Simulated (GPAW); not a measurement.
# Deformation density of NbIr₃

NbIr₃ (space group Pm3̄m, No. 221), with a = 3.917 Å. The map shows the electron density less that of free, spherical, neutral atoms set at the same places, in a plane through an Ir atom and its nearest neighbour. It comes from a PBE density from GPAW (a 450 eV cutoff and 6 × 6 × 6 k-points). The cell and the atoms were relaxed with PBE first. Red marks more electrons than in the free atoms, blue fewer; grey discs hide the 0.65 Å about each nucleus in or near the plane.

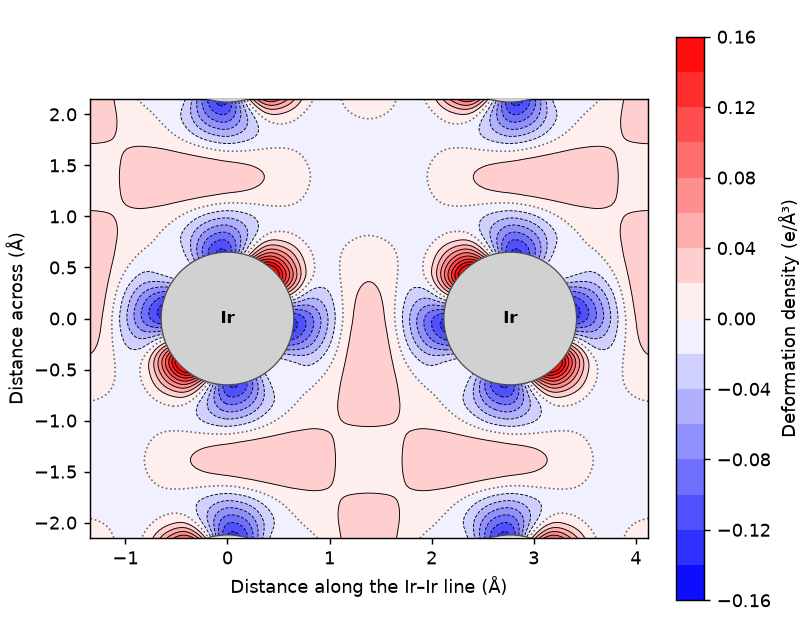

The two atoms are 2.77 Å apart, and the deformation density between them is highest about halfway, at 0.040 e/Å³. There is no strong ridge between the nuclei, as is usual for metals, whose bonding electrons are spread over the whole crystal. Summed over the region nearest to each atom, the charges are Ir −0.13 e and Nb +0.40 e (positive: electrons lost). In the whole cell, more than half an ångström from the nuclei, the deformation density runs from −0.199 to 0.293 e/Å³. The structure is taken as given: this run doesn't tell whether it is the form that the compound takes at room conditions.

Values given without a source come from calculations.

Cost of the run (GPAW, SCF and density, PBE, NbIr3, 4 atoms, k-mesh 6×6×6, cutoff 450 eV): 18 s of wall time on 4 MPI ranks of Arm Neoverse N1, shared host.
